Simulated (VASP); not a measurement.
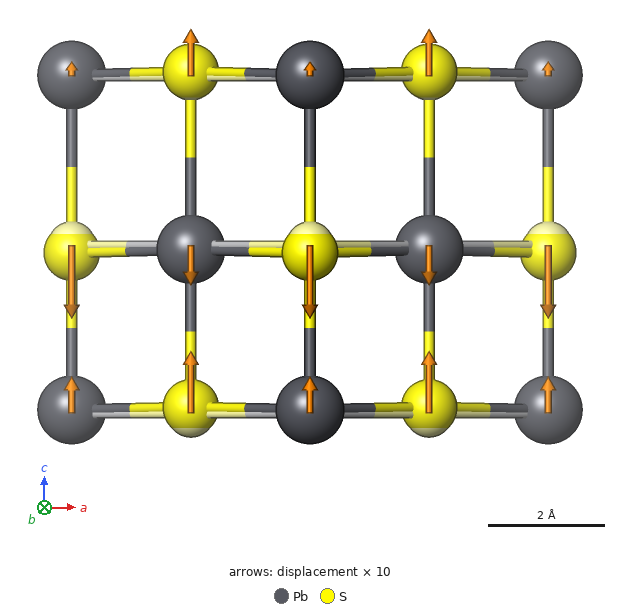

A relaxation of a slab of composition PbS. The starting structure is drawn faded, the final one solid; orange arrows show the displacements, magnified 10 times.

Style: ball-and-stick. Shown: the atoms within 5.8 Å of the atom that moves most (axes of the 2 × 2 repeat of the cell, outlined in the plane, without the vacuum), along the b axis.

The run lets the atoms move in a fixed cell.

Method: Kohn-Sham DFT of a periodic cell, LDA, VASP PAW LDA potentials, recommended in VASP 6.6.1.

Input
```
SYSTEM = PbS
PREC     = Accurate       ! precision mode
ENCUT    = 520            ! plane-wave cutoff, eV
EDIFF    = 1E-6           ! SCF threshold, eV
ISMEAR   = 0              ! smearing method
SIGMA    = 0.03           ! smearing width, eV
LREAL    = .False.        ! projectors in reciprocal space
LASPH    = .True.         ! aspherical terms in the spheres
NELM     = 120            ! most SCF steps
ALGO     = Fast           ! electronic algorithm
ISIF     = 2              ! what is computed and relaxed
LWAVE    = .False.        ! write WAVECAR
LCHARG   = .False.        ! write CHGCAR
LDIPOL   = .True.       
IDIPOL   = 3            
DIPOL    = 0.5 0.5 0.500
IBRION   = 2              ! ionic algorithm
NSW      = 90             ! ionic steps
EDIFFG   = -0.01          ! ionic threshold
KPAR     = 4
```

Command:
```bash
cat potpaw_LDA.64/Pb_d/POTCAR potpaw_LDA.64/S/POTCAR > POTCAR
mpirun -np 4 vasp_std > vasp.out
```

> Atoms of which element are displaced furthest, and by how much?

Sulfur: up to 0.13 Å, against 0.07 Å for lead.

> Describe the change and its energy.

The largest moves relative to the layer's centre, 0.13 Å, are those of S atoms. Largest moves by element: S 0.13 Å, Pb 0.07 Å. The cell doesn't change. Some distances before and after: Pb–S 2.925 → 2.730 Å, Pb–S 2.925 → 3.081 Å. Among the angles between lasting bonds that change: Pb–S–Pb 180.0° → 177.8°. Over 12 geometry steps the energy falls by 0.169 eV per cell of the calculation. Largest force component: 0.39 eV/Å at the start, 0.0052 eV/Å at the end. At step 3 the optimiser overshot: the energy rose above the start, and later steps came back.

The LDA relaxation behind this (12 atoms in its input) took 20 min (wall time) on 4 MPI ranks of Intel Xeon Platinum 8559C (Emerald Rapids). The host was shared with other jobs.
